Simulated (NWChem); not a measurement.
**Run report: TiBrF3, energy and gradient calculation**

The run: energy and gradient calculation of TiBrF3. Method and program: HF/def2-SVP, RHF (NWChem 7.3.0).

The geometry comes from this level: PBE0-D4/def2-TZVP.

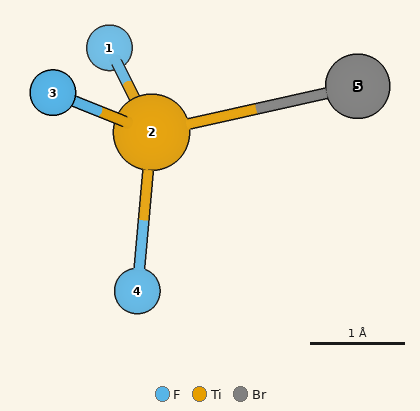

Fig. 1: The input geometry (ball-and-stick view, seen at a tilt; atoms are numbered from 1 in the order of the input). Sticks mark near contacts. Bond lengths as drawn: Br–Ti 2.33 Å and F–Ti 1.74 Å.

## Input file
```python
from ase import Atoms
from ase.calculators.nwchem import NWChem

atoms = Atoms(['F', 'Ti', 'F', 'F', 'Br'], positions=[
    [-0.926600, -0.519700, 1.416400],
    [0.020100, -0.127900, 0.015300],
    [1.684400, -0.514000, 0.321300],
    [-0.544900, -1.057700, -1.337100],
    [-0.183000, 2.145600, -0.457100],
])

calc = NWChem(
    label='nw',
    theory='scf',
    memory='2200 mb',
    basis='def2-SVP',
    basispar='spherical bse',
    scf={'nopen': '0', 'rhf': None, 'thresh': '1e-08', 'maxiter': '80', 'print': 'low'},
)
atoms.calc = calc

forces = atoms.get_forces()
e = atoms.get_potential_energy()
print(f"E = {e:.6f} eV")
print("forces (eV/A):")
for s, f in zip(atoms.symbols, forces):
    print(f"{s:2s} {f[0]:10.5f} {f[1]:10.5f} {f[2]:10.5f}")
```

## File nw.nwi
```
title "nw"

permanent_dir nw

scratch_dir nw

start nw

geometry units angstrom nocenter noautosym noautoz
  F  -9.2659999999999998e-01 -5.1970000000000005e-01 1.4164000000000001e+00
  Ti 2.0100000000000000e-02 -1.2790000000000001e-01 1.5299999999999999e-02
  F  1.6843999999999999e+00 -5.1400000000000001e-01 3.2129999999999997e-01
  F  -5.4490000000000005e-01 -1.0577000000000001e+00 -1.3371000000000000e+00
  Br -1.8300000000000000e-01 2.1456000000000000e+00 -4.5710000000000001e-01
end

memory 2200 mb

basis spherical bse noprint
   * library def2-SVP
end

scf
  nopen 0
  rhf
  thresh 1e-08
  maxiter 80
  print low
end

task scf gradient
```

Machine: 1 thread of Intel Xeon (Granite Rapids), 16 GiB of memory available, shared host.

Launched with:
```bash
export ASE_NWCHEM_COMMAND="nwchem PREFIX.nwi > PREFIX.nwo"
python run.py
```

## Log
```
E = -101191.406277 eV
forces (eV/A):
F     0.49216    0.18095   -0.72094
Ti    0.09256   -1.04999    0.21813
F    -0.85808    0.17782   -0.15339
F     0.29408    0.45925    0.70438
Br   -0.02072    0.23202   -0.04818
```

## Summary

- outcome: converged
- total energy: −3718.715621 hartree
- basis functions: 105
- largest force: 1.076 eV/Å
- wall time: 36 s
- peak memory: 0.11 GiB
